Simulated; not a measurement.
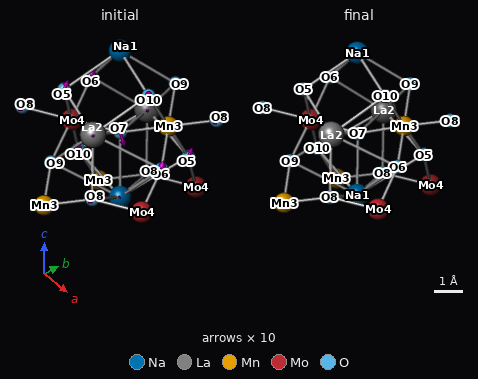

The structure of crystalline NaLaMnMoO₆ (a generated structure, set up in Cm) before (left) and after (right) a relaxation, at one scale. The purple arrows give the displacements (the part carried along by the change of the cell is left out), 10 times their true length.

The picture is a ball-and-stick view of the atoms within 4.2 Å of the atom that moves most (axes of the conventional cell (2 times the calculation's cell)), seen slightly off an axis. Lengths and directions refer to the drawn axes.

The run lets cell and atoms move.

Level of theory: Kohn-Sham DFT of a periodic cell, PBE, built-in PAW.

Input
```yaml
crystal:
  lattice:
    - [4.72242, -2.73688, 0.0]
    - [4.72242, 2.73688, 0.0]
    - [-3.17602, 0.0, 4.47137]
  atoms:
    - { symbol: Na, position: [0.25021, 0.25021, 0.74459] }
    - { symbol: La, position: [0.75117, 0.75117, 0.25707] }
    - { symbol: Mn, position: [0.49918, 0.49918, 0.49917], spin: 4.0 }
    - { symbol: Mo, position: [0.0011, 0.0011, 0.00114], spin: 1.0 }
    - { symbol: O, position: [0.28503, 0.78106, 0.2852] }
    - { symbol: O, position: [0.78106, 0.28503, 0.2852] }
    - { symbol: O, position: [0.25187, 0.25187, 0.18775] }
    - { symbol: O, position: [0.74777, 0.74777, 0.81124] }
    - { symbol: O, position: [0.21883, 0.71407, 0.71525] }
    - { symbol: O, position: [0.71407, 0.21883, 0.71525] }
hamiltonian:
  xc: pbe
  pseudopotentials: { kind: paw }
magnetization:
  spin_polarized: true
kpoints:
  mp_grid: { grid: [5, 5, 5] }
scf:
  occupations: { method: fermi_dirac, width: 0.05 }
output:
  forces: true
  stress: true
  eigenvalues: true
relax:
  f_tol: 0.01
  max_steps: 40
  cell: { stress_tol: 0.05, p_target: 20.0 }
```

Command:
```bash
dft run input.yaml --threads 8 --pin off --max-ram 20480MiB --backend cpu --events-out ev --progress --plain --runs-dir out
```

**Describe what moved and what it gained.**

O7 moves most relative to the cell: 0.058 Å along [1 0 −3]. Largest moves by element: O 0.058 Å, La 0.012 Å, Na 0.008 Å, Mo 0.001 Å, Mn 0.001 Å. Cell: a 9.445 → 9.129 Å (−3.3 %), b 5.474 → 5.289 Å (−3.4 %), c 5.485 → 5.327 Å (−2.9 %), β 125.4° → 125.5°. Volume −9.4 %. Among the contacts that change: Na1–O5 2.544 → 2.422 Å, La2–O5 2.922 → 2.803 Å, Na1–O7 2.421 → 2.303 Å, La2–Mo4 3.373 → 3.256 Å. Bond angles that change, for instance: Mn3–O7–Mo4 159.2° → 155.8°, Na1–O7–Mn3 100.9° → 103.4°, O5–Mo4–O6 88.9° → 86.6°. The space group stays Cm (No. 8). Over 6 accepted moves (8 points after the start) the energy rises by 61.4 meV per atom. With the target pressure of 20 GPa, the enthalpy E + pV changes by −74.4 meV per atom. Largest force component: 0.19 eV/Å at the start, 0.0057 eV/Å at the end. The pressure goes from 0.91 to 20.00 GPa. At 2 points the geometry stayed and the basis and grid were re-selected for the new cell (energy shift of 2.5 meV per atom at most each time). The program noted that the starting moments weren't kept. Cost: 86 s on 8 threads of Arm Neoverse V2 (shared host), peak memory 0.92 GiB.

Limits of the set-up: only the magnetic order of this start and cell was tried (total moment 1.2 μB per cell).
